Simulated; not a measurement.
# MgRh3: one candidate structure

Aim: relax MgRh3 from this start, Li3N type (P6/mmm, No. 191), and see where it ends.

Program: an electronic-structure code. Level of theory: DFT PBE, scalar-relativistic, plane waves, PAW. These are calculated values, not measurements.

**1. Starting point**

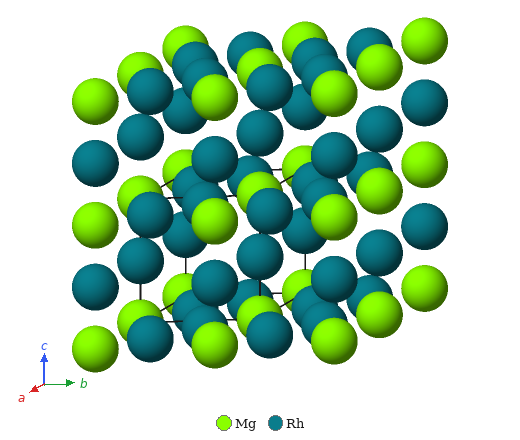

Start, viewed slightly off an axis; magnesium green, rhodium blue. 2×2×2 cells are drawn. Atoms on the faces are drawn again on the opposite ones.

Coordinates:

```cif
data_structure
_symmetry_space_group_name_H-M 'P6/mmm'
_symmetry_Int_Tables_number 191
_cell_length_a 3.9881
_cell_length_b 3.9881
_cell_length_c 4.2090
_cell_angle_alpha 90.000
_cell_angle_beta 90.000
_cell_angle_gamma 120.000
_cell_volume 57.98
loop_
_atom_site_label
_atom_site_type_symbol
_atom_site_symmetry_multiplicity
_atom_site_Wyckoff_symbol
_atom_site_fract_x
_atom_site_fract_y
_atom_site_fract_z
_atom_site_occupancy
Mg1 Mg 1 a 0.00000 0.00000 0.00000 1
Rh1 Rh 1 b 0.00000 0.00000 0.50000 1
Rh2 Rh 2 c 0.33333 0.66667 0.00000 1
```

**2. Quick check of gap, pressure and forces**

The input, input.yaml:

```yaml
crystal:
  lattice:
    - [3.9881201059, 0.0, 0.0]
    - [-1.9940600529, 3.4538133251, 0.0]
    - [0.0, 0.0, 4.2090469202]
  atoms:
    - { symbol: Mg, position: [0.0, 0.0, 0.0] }
    - { symbol: Rh, position: [0.0, 0.0, 0.5] }
    - { symbol: Rh, position: [0.3333333333, 0.6666666667, 0.0] }
    - { symbol: Rh, position: [0.6666666667, 0.3333333333, 0.0] }
basis:
  ecutwfc: 420
kpoints:
  mp_grid: { grid: [6, 6, 4] }
hamiltonian:
  xc: pbe
scf:
  occupations: { method: gaussian, width: 0.1 }
  lower_state_search: "off"
output:
  forces: true
  stress: true
  eigenvalues: true
```

Run with:

```console
$ dft run input.yaml --threads 1 --pin off --max-ram 2560MiB --backend cpu --events-out ev --progress --plain --runs-dir out
```

The log of the run, cut to the lines that bear on the results:

```text
[...]
SCF converged after 8 iterations
Free energy (F): -21124.745829 eV
[...]
E sigma→0 (E₀):  -21124.724432 eV
Entropy (-TS):   -0.042793 eV (-10.698 meV/atom)
Fermi energy:    17.442435 eV
[...]
--- Forces (eV/Å), atoms counted from 1 ---
  atom   1  Mg     0.00000000    -0.00000000     0.00000000
  atom   2  Rh     0.00000000    -0.00000000     0.00000000
  atom   3  Rh     0.00000000    -0.00000000     0.00000000
  atom   4  Rh     0.00000000     0.00000000     0.00000000
[...]
--- Stress (GPa, compression-positive) ---
       68.465913       0.000000       0.000000
        0.000000      68.465913      -0.000000
        0.000000      -0.000000      41.685770
  P = ⅓ Tr σ = 59.5392 GPa (595.392 kbar)
--- Band table (eV; the first three rows and the last of 21) ---
[...]
```

It took 2.2 s on 1 thread of Arm Neoverse V2, shared host; peak memory 0.32 GiB.

The probe gives pressure 59.5 GPa, largest force 0.00 eV/Å, gap on this mesh none (metal). With stress or forces this large, a rough relaxation on a coarse mesh goes ahead of the careful one.

**3. Rough relaxation on the coarse mesh**

Edit input.yaml of step 2 so:

```diff
@@ -23 +23,6 @@
   eigenvalues: true
+relax:
+  adjacent_minimum: "off"
+  f_tol: 0.04
+  max_steps: 70
+  cell: { stress_tol: 0.4 }
```

Run with:

```console
$ dft run input.yaml --threads 1 --pin off --max-ram 2560MiB --backend cpu --events-out ev --progress --plain --runs-dir out
```

The log of the run:

```text
Warning: RAYON_NUM_THREADS=1 ignored (pool sized by the plan → 1); use --threads N
Engine: dft, aarch64-unknown-linux-gnu
Pseudopotentials: kind: paw
Pseudopotential: Mg, paw, valence charge 10, recommended cutoff 420 eV (normal), Mg.paw
Pseudopotential: Rh, paw, valence charge 17, recommended cutoff 420 eV (normal), Rh.paw
Functional definition: PBE
  parameter kappa = 0.804
  parameter beta = 0.06672455060314922
  exchange = pbe_x(kappa = kappa, mu = beta*pi^2/3)
  correlation = pbe_c(beta = beta)
Crystal: 4 atoms, lattice volume = 57.976 Å³
Basis set: ecut = 420 eV, 1143 PW (Γ), exchange–correlation on 54×54×60 points (8 copies of the dense FFT grid, shifted against one another)
Bands: 37, of which v1, the nominal top of the filled ones, is band 31 counted from 1 (30 counted from 0)
Symmetry: 24 space group operations
Space group: P6/mmm (ITA 191), of the structure as read, at distance tolerance 3.9e-5 Å
k-points: 21 of 144
Non-local potential: Mg, projectors of the file, l = 0: 3, l = 1: 2, l = 2: 1
Non-local potential: Rh, projectors of the file, l = 0: 3, l = 1: 2, l = 2: 2, l = 3: 1
PAW form: soft (Blöchl's): semilocal exchange-correlation on the pseudo side does not see the compensation charge
PAW one-centre angular grid: Mg, 110 points (default); XC on 64 Gauss nodes
PAW one-centre angular grid: Rh, 590 points (default); XC on 64 Gauss nodes
Initial density: superposition of atomic densities (neutral atoms: chi_scale 0, normalization atom), corrected by the library's trained network
Initial wavefunctions: pseudopotential atomic-orbital guess
Functional: x = pbe(κ = 0.804, μ = 0.2195149727645171), c = pbe(β = 0.06672455060314922)
SCF iter   1: F=—  HF=-21124.778647 eV  |F-HF|=—  |Δ(HF+E_count)|=         —  Δρ=2.52e-2  dr2=1.47e-1  ethr=1.77e-3  ⟨swp⟩=5.8  Hψ=3023  notcnv=0  defer=1
preconditioner: auto → Kerker (q_TF=auto, 2.752 Å⁻¹)  [metal: Δε(μ)=0.031 eV  Ē_g=7.021 eV  σ=0.100 eV  W_gap=0.17  n_scr=20 (ndim 8)  ℏωp=26.3 eV  f_vac=0.000  D(μ)=8.45/eV (n_scr^D=144)]
SCF iter   2: F=—  HF=-21124.753791 eV  |F-HF|=—  |Δ(HF+E_count)|=   2.49e-2  Δρ=1.11e-2  dr2=3.52e-2  ethr=2.41e-4  ⟨swp⟩=1.0  Hψ=945  notcnv=0  defer=1
SCF iter   3: F=—  HF=-21124.746116 eV  |F-HF|=—  |Δ(HF+E_count)|=   7.68e-3  Δρ=2.36e-3  dr2=2.73e-3  ethr=5.77e-5  ⟨swp⟩=2.0  Hψ=1325  notcnv=0  defer=1
SCF iter   4: F=—  HF=-21124.745842 eV  |F-HF|=—  |Δ(HF+E_count)|=   2.74e-4  Δρ=4.61e-4  dr2=2.68e-4  ethr=4.47e-6  ⟨swp⟩=1.0  Hψ=759  notcnv=0  defer=1
SCF iter   5: F=—  HF=-21124.745790 eV  |F-HF|=—  |Δ(HF+E_count)|=   5.20e-5  Δρ=1.79e-4  dr2=2.59e-5  ethr=4.39e-7  ⟨swp⟩=2.5  Hψ=1256  notcnv=0  defer=1
SCF iter   6: F=—  HF=-21124.745830 eV  |F-HF|=—  |Δ(HF+E_count)|=   4.00e-5  Δρ=5.60e-5  dr2=2.81e-6  ethr=4.24e-8  ⟨swp⟩=2.4  Hψ=1118  notcnv=0  defer=1
SCF iter   7: F=—  HF=-21124.745829 eV  |F-HF|=—  |Δ(HF+E_count)|=   5.56e-7  Δρ=1.83e-5  dr2=3.18e-7  ethr=4.61e-9  ⟨swp⟩=2.0  Hψ=998  notcnv=0  defer=1
SCF iter   8: F=-21124.745829 eV  HF=-21124.745829 eV  |F-HF|=1.15e-8  |Δ(HF+E_count)|=   9.40e-9  Δρ=6.50e-6  dr2=2.90e-8  ethr=1.64e-10  ⟨swp⟩=8.5  Hψ=2959  notcnv=0
SCF 1 converged in 8 iterations: F = -21124.745829 eV  dr2 = 2.90e-8
relax step   1: F+E_penalty+E_count = -21124.74582912 eV  Δ(F+E_penalty+E_count) = +0.000e0 eV  max|allowed force component| = 1.712e-16 eV/Å  Δτ_max = 0.0000 Å  P = +59.539 GPa  Ω = 57.976 Å³  (8 SCF iters, dr2 threshold 1.00e-7 eV, accepted)
Crystal: 4 atoms, lattice volume = 66.438 Å³
Basis set: ecut = 420 eV, 1269 PW (Γ), exchange–correlation on 54×54×60 points (8 copies of the dense FFT grid, shifted against one another)
Initial density: handed on by an earlier stage of this run
Initial wavefunctions: those handed on with the density
iter 1 solved again at ethr=2.51e-4 eV; its pass at ethr=3.10e-3 eV (dr2=1.53e-1 eV) is discarded
SCF iter   1: F=—  HF=-21126.924696 eV  |F-HF|=—  |Δ(HF+E_count)|=         —  Δρ=1.38e-2  dr2=1.54e-1  ethr=2.51e-4  ⟨swp⟩=1.0  Hψ=3836  notcnv=0
preconditioner: auto → Kerker (q_TF=auto, 2.690 Å⁻¹)  [metal: Δε(μ)=0.006 eV  Ē_g=6.100 eV  σ=0.100 eV  W_gap=0.03  n_scr=20 (ndim 8)  ℏωp=24.5 eV  f_vac=0.007  D(μ)=11.48/eV (n_scr^D=210)]
SCF iter   2: F=—  HF=-21126.896830 eV  |F-HF|=—  |Δ(HF+E_count)|=   2.79e-2  Δρ=7.06e-3  dr2=5.16e-2  ethr=2.51e-4  ⟨swp⟩=2.0  Hψ=836  notcnv=0
SCF iter   3: F=—  HF=-21126.884356 eV  |F-HF|=—  |Δ(HF+E_count)|=   1.25e-2  Δρ=1.99e-3  dr2=5.65e-3  ethr=8.45e-5  ⟨swp⟩=2.0  Hψ=1158  notcnv=0
SCF iter   4: F=—  HF=-21126.882417 eV  |F-HF|=—  |Δ(HF+E_count)|=   1.94e-3  Δρ=6.82e-4  dr2=5.88e-4  ethr=9.26e-6  ⟨swp⟩=2.0  Hψ=1006  notcnv=0
SCF iter   5: F=—  HF=-21126.882243 eV  |F-HF|=—  |Δ(HF+E_count)|=   1.74e-4  Δρ=2.66e-4  dr2=7.99e-5  ethr=9.63e-7  ⟨swp⟩=2.0  Hψ=1327  notcnv=0
SCF iter   6: F=—  HF=-21126.882310 eV  |F-HF|=—  |Δ(HF+E_count)|=   6.71e-5  Δρ=1.04e-4  dr2=1.21e-5  ethr=1.31e-7  ⟨swp⟩=2.0  Hψ=1328  notcnv=0
SCF iter   7: F=—  HF=-21126.882311 eV  |F-HF|=—  |Δ(HF+E_count)|=   1.49e-6  Δρ=3.94e-5  dr2=1.27e-6  ethr=1.98e-8  ⟨swp⟩=2.0  Hψ=909  notcnv=0
SCF iter   8: F=-21126.882312 eV  HF=-21126.882312 eV  |F-HF|=2.45e-8  |Δ(HF+E_count)|=   2.59e-7  Δρ=1.30e-5  dr2=1.12e-7  ethr=6.56e-10  ⟨swp⟩=6.0  Hψ=2940  notcnv=0
SCF 2 converged in 8 iterations: F = -21126.882312 eV  dr2 = 1.12e-7
relax step   2: F+E_penalty+E_count = -21126.88231163 eV  Δ(F+E_penalty+E_count) = -2.136e0 eV  max|allowed force component| = 1.712e-16 eV/Å  Δτ_max = 0.0000 Å  P = +24.188 GPa  Ω = 66.438 Å³  energy of the carried Pulay correction = -5.246e-3 eV  (8 SCF iters, dr2 threshold 4.00e-7 eV, accepted)
Crystal: 4 atoms, lattice volume = 73.993 Å³
Basis set: ecut = 420 eV, 1461 PW (Γ), exchange–correlation on 54×54×60 points (8 copies of the dense FFT grid, shifted against one another)
iter 1 solved again at ethr=4.30e-4 eV; its pass at ethr=3.10e-3 eV (dr2=2.62e-1 eV) is discarded
SCF iter   1: F=—  HF=-21127.624929 eV  |F-HF|=—  |Δ(HF+E_count)|=         —  Δρ=1.57e-2  dr2=2.63e-1  ethr=4.30e-4  ⟨swp⟩=1.0  Hψ=3464  notcnv=0
preconditioner: auto → LDOS  [metal: Δε(μ)=0.020 eV  Ē_g=5.479 eV  σ=0.100 eV  W_gap=0.11  n_scr=20 (ndim 8)  ℏωp=23.2 eV  f_vac=0.036  D(μ)=12.92/eV (n_scr^D=212)  β→1.0]
SCF iter   2: F=—  HF=-21127.582597 eV  |F-HF|=—  |Δ(HF+E_count)|=   4.23e-2  Δρ=1.05e-2  dr2=5.00e-2  ethr=4.30e-4  ⟨swp⟩=2.0  Hψ=1218  notcnv=0
SCF iter   3: F=—  HF=-21127.581125 eV  |F-HF|=—  |Δ(HF+E_count)|=   1.47e-3  Δρ=4.54e-3  dr2=2.15e-2  ethr=8.20e-5  ⟨swp⟩=2.4  Hψ=1388  notcnv=0
SCF iter   4: F=—  HF=-21127.580019 eV  |F-HF|=—  |Δ(HF+E_count)|=   1.11e-3  Δρ=1.65e-3  dr2=3.98e-3  ethr=3.53e-5  ⟨swp⟩=1.0  Hψ=818  notcnv=0
SCF iter   5: F=—  HF=-21127.579860 eV  |F-HF|=—  |Δ(HF+E_count)|=   1.60e-4  Δρ=6.26e-4  dr2=4.95e-4  ethr=6.52e-6  ⟨swp⟩=1.1  Hψ=791  notcnv=0
SCF iter   6: F=—  HF=-21127.579843 eV  |F-HF|=—  |Δ(HF+E_count)|=   1.66e-5  Δρ=1.55e-4  dr2=2.77e-5  ethr=8.12e-7  ⟨swp⟩=1.0  Hψ=760  notcnv=0
SCF iter   7: F=—  HF=-21127.579932 eV  |F-HF|=—  |Δ(HF+E_count)|=   8.91e-5  Δρ=3.16e-5  dr2=3.93e-7  ethr=6.56e-10  ⟨swp⟩=6.6  Hψ=3483  notcnv=0
SCF iter   8: F=-21127.579932 eV  HF=-21127.579932 eV  |F-HF|=2.41e-9  |Δ(HF+E_count)|=   6.69e-8  Δρ=6.49e-6  dr2=1.86e-8  ethr=6.45e-10  ⟨swp⟩=2.4  Hψ=2678  notcnv=0
SCF 3 converged in 8 iterations: F = -21127.579932 eV  dr2 = 1.86e-8
relax step   3: F+E_penalty+E_count = -21127.57993226 eV  Δ(F+E_penalty+E_count) = -6.976e-1 eV  max|allowed force component| = 4.163e-17 eV/Å  Δτ_max = 0.0000 Å  P = +7.242 GPa  Ω = 73.993 Å³  energy of the carried Pulay correction = -9.301e-3 eV  (8 SCF iters, dr2 threshold 4.00e-7 eV, accepted)
[... 13 lines left out ...]
relax step   4: F+E_penalty+E_count = -21127.67363471 eV  Δ(F+E_penalty+E_count) = -9.370e-2 eV  max|allowed force component| = 2.567e-16 eV/Å  Δτ_max = 0.0000 Å  P = -1.412 GPa  Ω = 79.736 Å³  energy of the carried Pulay correction = -1.211e-2 eV  (8 SCF iters, dr2 threshold 4.00e-7 eV, accepted)
[... 10 lines left out ...]
relax step   5: F+E_penalty+E_count = -21127.68045850 eV  Δ(F+E_penalty+E_count) = -6.824e-3 eV  max|allowed force component| = 9.252e-17 eV/Å  Δτ_max = 0.0000 Å  P = +0.039 GPa  Ω = 78.784 Å³  energy of the carried Pulay correction = -1.162e-2 eV  (6 SCF iters, dr2 threshold 4.00e-7 eV, accepted)
[... 14 lines left out ...]
relax step   6: F+E_penalty+E_count = -21127.73018092 eV  Δ(F+E_penalty+E_count) = -4.972e-2 eV  max|allowed force component| = 5.551e-17 eV/Å  Δτ_max = 0.0000 Å  P = +1.321 GPa  Ω = 78.784 Å³  stress off target by 1.48e0 GPa  SCF on the basis re-selected at this cell (its energy is not comparable with the rows above)  (9 SCF iters)
[... 11 lines left out ...]
relax step   7: F+E_penalty+E_count = -21127.73514217 eV  Δ(F+E_penalty+E_count) = -4.961e-3 eV  max|allowed force component| = 8.558e-17 eV/Å  Δτ_max = 0.0000 Å  P = +0.241 GPa  Ω = 79.847 Å³  energy of the carried Pulay correction = -3.721e-4 eV  (6 SCF iters, dr2 threshold 4.00e-7 eV, accepted)
iter 1 solved again at ethr=3.69e-7 eV; its pass at ethr=3.10e-3 eV (dr2=2.25e-4 eV) is discarded
SCF iter   1: F=—  HF=-21127.735207 eV  |F-HF|=—  |Δ(HF+E_count)|=         —  Δρ=1.90e-4  dr2=8.99e-7  ethr=3.69e-7  ⟨swp⟩=3.5  Hψ=4614  notcnv=0
preconditioner: auto → LDOS  [metal: Δε(μ)=0.003 eV  Ē_g=5.042 eV  σ=0.100 eV  W_gap=0.01  n_scr=20 (ndim 8)  ℏωp=22.4 eV  f_vac=0.045  D(μ)=13.57/eV (n_scr^D=212)  β→1.0]
SCF iter   2: F=—  HF=-21127.735477 eV  |F-HF|=—  |Δ(HF+E_count)|=   2.69e-4  Δρ=1.38e-5  dr2=1.16e-7  ethr=1.47e-9  ⟨swp⟩=2.2  Hψ=1426  notcnv=0
SCF iter   3: F=—  HF=-21127.735477 eV  |F-HF|=—  |Δ(HF+E_count)|=   7.89e-9  Δρ=7.50e-6  dr2=2.37e-8  ethr=1.91e-10  ⟨swp⟩=2.3  Hψ=1171  notcnv=0
SCF iter   4: F=—  HF=-21127.735477 eV  |F-HF|=—  |Δ(HF+E_count)|=   2.68e-8  Δρ=3.21e-6  dr2=6.99e-9  ethr=3.89e-11  ⟨swp⟩=2.3  Hψ=1254  notcnv=0
SCF iter   5: F=-21127.735477 eV  HF=-21127.735477 eV  |F-HF|=4.14e-8  |Δ(HF+E_count)|=   1.87e-8  Δρ=2.55e-6  dr2=1.88e-9  ethr=4.20e-12  ⟨swp⟩=4.4  Hψ=2579  notcnv=0
SCF 8 converged in 5 iterations: F = -21127.735477 eV  dr2 = 1.88e-9
relax step   8: F+E_penalty+E_count = -21127.73547656 eV  Δ(F+E_penalty+E_count) = -3.344e-4 eV  max|allowed force component| = 8.095e-17 eV/Å  Δτ_max = 0.0000 Å  P = +0.231 GPa  Ω = 79.847 Å³  stress off target by 2.96e-1 GPa  SCF on the basis re-selected at this cell (its energy is not comparable with the rows above)  (5 SCF iters)
basis re-selected at this cell: Δ(F+E_penalty+E_count) = -3.344e-4 eV, ΔP = -0.010 GPa vs the last step (what re-selecting the basis moved, of the pressure what is left beyond the Pulay correction that the steps carried, after the strain that the cell walked since its last selection, with what the two solves' SCF thresholds leave and, on support functions, any second-order correction that the steps lacked; it is no measure of the basis error at this ecutwfc). This SCF's stress stands 2.96e-1 GPa from its target on what of the cell is left free (relax.cell.stress_tol is 4.00e-1 GPa) and its largest allowed force component is 8.10e-17 eV/Å (relax.f_tol is 4.00e-2 eV/Å): within both
SCF converged after 5 iterations
Free energy (F): -21127.735477 eV
Harris-Foulkes:  -21127.735477 eV  (|F-HF|=4.14e-8)
Internal energy: -21127.667629 eV  (E = F + TS)
E sigma→0 (E₀):  -21127.701553 eV
Entropy (-TS):   -0.067847 eV (-16.962 meV/atom)
Fermi energy:    11.185689 eV
--- Per-component energies (eV) ---
  E_band       = -1050.224321
  E_kinetic    = 1796.314390
  E_local      = -8851.714698  (includes V_loc(G=0)·N_el)
  E_nonlocal   = 1172.044165
  E_hartree    = 3272.426825
  E_xc         = -689.273830
  E_vxc        = -865.418869  (∫ρ·V_xc dr)
  E_paw        = -11056.935033  (= ΣΔE_a)
  E_vpaw       = -846.304537  (= ΣTr[D̂ρ^β])
  E_aug_tail   = 0.002648  (compensation charges beyond the density's cutoff)
  E_ewald      = -6770.532096
  E_smearing   = -0.067847  (= −TS)
  E_closure    = 0.000000  (closes the sum)
  Σ components = -21127.735477   (vs F -21127.735477, Δ=0.00e0)
--- Forces (eV/Å), atoms counted from 1 ---
  atom   1  Mg     0.00000000     0.00000000     0.00000000
  atom   2  Rh    -0.00000000     0.00000000     0.00000000
  atom   3  Rh    -0.00000000     0.00000000    -0.00000000
  atom   4  Rh     0.00000000    -0.00000000     0.00000000
  max |Σ_I F_I| component: 1.85e-17 eV/Å
--- Stress (GPa, compression-positive) ---
        0.198940      -0.000000      -0.000000
       -0.000000       0.198940      -0.000000
       -0.000000      -0.000000       0.295661
  P = ⅓ Tr σ = 0.2312 GPa (2.312 kbar)
--- Band table (eV; the first three rows and the last of 21) ---
  k-point 0: bands = ["-66.8120", "-66.7042", "-65.8464", "-62.7760", "-34.9991", "-34.9991", "-34.5789", "-34.5789", "-34.4881", "-34.3875", "-33.8910", "-33.7602", "-33.7602", "-29.5322", "-29.5322", "-29.5271", "5.1659", "8.4472", "8.4624", "8.4624", "8.9714", "8.9714", "8.9917", "8.9917", "9.6326", "9.6326", "9.9165", "10.5235", "10.5235", "10.8994", "11.3898", "11.3898", "12.8090", "16.2560", "17.9928", "17.9928", "18.3827"]
  k-point 1: bands = ["-66.8120", "-66.7042", "-65.8460", "-62.7764", "-34.9991", "-34.9991", "-34.5788", "-34.5788", "-34.4879", "-34.3876", "-33.8798", "-33.7601", "-33.7601", "-29.5441", "-29.5324", "-29.5324", "5.4522", "8.2751", "8.2751", "8.6370", "8.8153", "8.8153", "9.0029", "9.0029", "9.8549", "10.0138", "10.0138", "10.7383", "10.7383", "10.9842", "11.1883", "11.2038", "11.2038", "17.9491", "17.9491", "18.2267", "18.7430"]
  k-point 2: bands = ["-66.8120", "-66.7042", "-65.8457", "-62.7769", "-34.9991", "-34.9991", "-34.5787", "-34.5787", "-34.4876", "-34.3876", "-33.8684", "-33.7600", "-33.7600", "-29.5613", "-29.5327", "-29.5327", "5.8094", "8.1386", "8.1386", "8.6948", "8.6948", "8.9701", "9.0043", "9.0043", "9.7894", "9.8949", "10.5569", "10.5569", "10.8060", "10.8060", "10.9298", "10.9298", "11.0725", "17.9020", "17.9020", "19.1433", "19.3460"]
  k-point 20: bands = ["-66.7581", "-66.7581", "-65.8456", "-62.7774", "-35.0508", "-34.7909", "-34.7909", "-34.5208", "-34.4378", "-34.4378", "-33.8680", "-33.7604", "-33.7604", "-29.5617", "-29.5339", "-29.5339", "6.6579", "7.7538", "7.9727", "7.9727", "9.2636", "9.2636", "9.2832", "9.2832", "10.0680", "10.4189", "10.4189", "10.5729", "10.5729", "11.0722", "11.2552", "12.0367", "13.0079", "13.0079", "13.6263", "14.7432", "14.7432"]
--- Relaxed structure (6 steps of the walk, 6 accepted, 2 SCFs on fresh bases) ---
  F+E_penalty+E_count = -21127.73547656 eV   max|allowed force component| = 8.095e-17 eV/Å   (the final SCF, on the basis selected at the relaxed cell)
  cell:  # Å, volume = 79.8472 Å³
    - [4.427486913536345, -3.2047751109834337e-11, -1.0584178535693261e-33]
    - [-2.2137434567404184, 3.8343161420616556, 9.875173012813869e-34]
    - [-1.117050211254561e-33, 5.585251056272805e-34, 4.703429503777247]
  atoms:
    - { symbol: Mg, position: [-2.1838645697390072e-34, -6.017694654268871e-34, 3.2944368572595385e-83] }
    - { symbol: Rh, position: [4.569642707939323e-34, -7.202646110883289e-35, 0.5000000000000001] }
    - { symbol: Rh, position: [0.3333333333333333, 0.6666666666666667, -1.0691058840368783e-50] }
    - { symbol: Rh, position: [0.6666666666666667, 0.3333333333333333, 1.0691058840368783e-50] }
```

It took 22 s on 1 thread of Arm Neoverse V2, shared host; peak memory 0.35 GiB.

Step by step:

```
step  E - E(step 1) (eV/cell)  largest force component (eV/Å)  pressure (GPa)  volume (Å³)
   1                   0.0000                          0.0000           59.54        57.98
   2                  -2.1365                          0.0000           24.19        66.44
   3                  -2.8341                          0.0000            7.24        73.99
   4                  -2.9278                          0.0000           -1.41        79.74
   5                  -2.9346                          0.0000            0.04        78.78
   6                  -2.9844                          0.0000            1.32        78.78
   7                  -2.9893                          0.0000            0.24        79.85
   8                  -2.9896                          0.0000            0.23        79.85
```

Step 1 is the start. Steps 6, 8 each repeat the geometry before them on a plane-wave basis chosen anew, so the energy can jump there without any move.

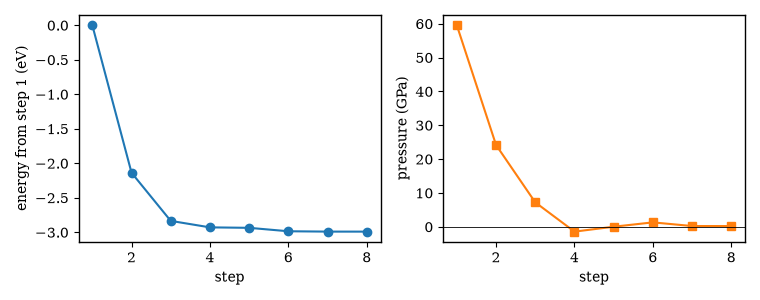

Energy and pressure along the relaxation.

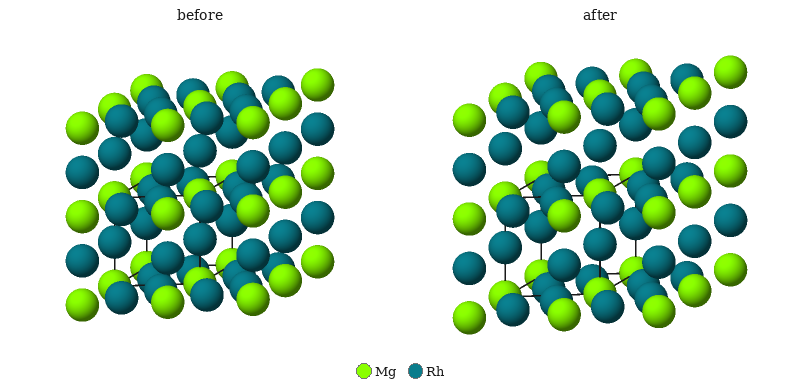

Before and after, at one scale.

|  | before | after | change |
| --- | --- | --- | --- |
| a (Å) | 3.988 | 4.427 | +11.0 % |
| b (Å) | 3.988 | 4.427 | +11.0 % |
| c (Å) | 4.209 | 4.703 | +11.7 % |
| volume (Å³/atom) | 14.49 | 19.96 | +37.7 % |
| shortest distance (Å) | 2.105 | 2.352 | +11.7 % |
| space group (0.01 Å) | P6/mmm | P6/mmm | same |

The run keeps the 24 symmetry operations of the start, so it could not have lowered the symmetry.

[end of part 1 of 2]
